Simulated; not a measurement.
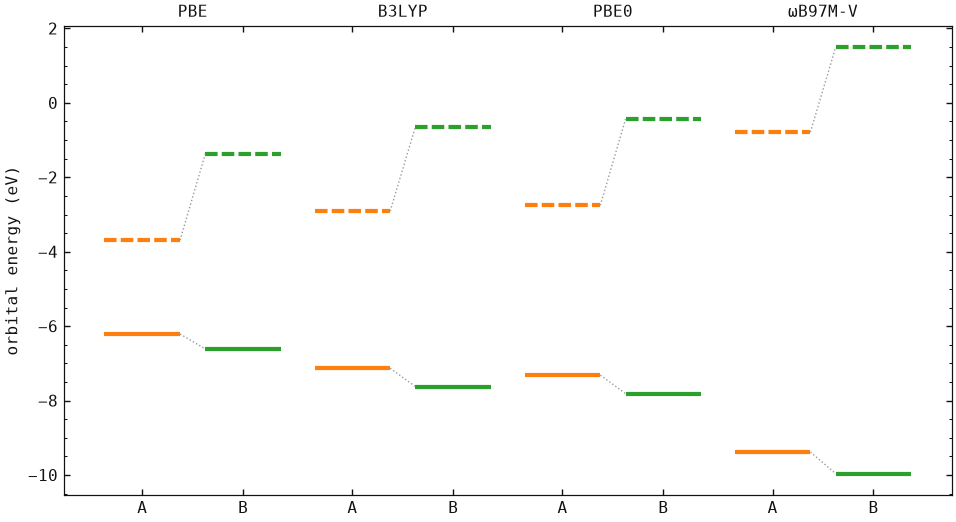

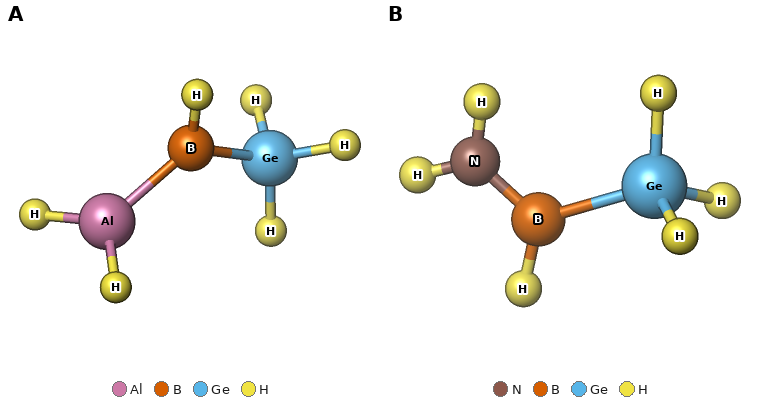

One change: A, AlBGeH₆ (SMILES [AlH2][BH][GeH3]), becomes B, BGeNH₆ (SMILES N[BH][GeH3]). AlH₂ on B is replaced by NH₂. HOMO (solid) and LUMO (dashed) computed in def2-TZVPP at PBE0-D4/def2-TZVP geometries, both minima by their frequencies, gas phase. Empty levels above zero depend strongly on the basis.

> What does the change do to HOMO and LUMO?

PBE: the HOMO falls by 0.40 eV, the LUMO rises by 2.32 eV, and the separation goes from 2.52 to 5.24 eV. B3LYP: the HOMO falls by 0.49 eV, the LUMO rises by 2.26 eV, and the separation goes from 4.22 to 6.98 eV. PBE0: the HOMO falls by 0.50 eV, the LUMO rises by 2.31 eV, and the separation goes from 4.56 to 7.37 eV. ωB97M-V: the HOMO falls by 0.58 eV, the LUMO rises by 2.28 eV, and the separation goes from 8.60 to 11.45 eV.

> Do the functionals agree on the effect?

They agree on the direction for both levels; the HOMO shift lies between −0.58 and −0.40 eV and the LUMO shift between 2.26 and 2.32 eV, while the separations themselves differ by up to 6.2 eV between functionals.
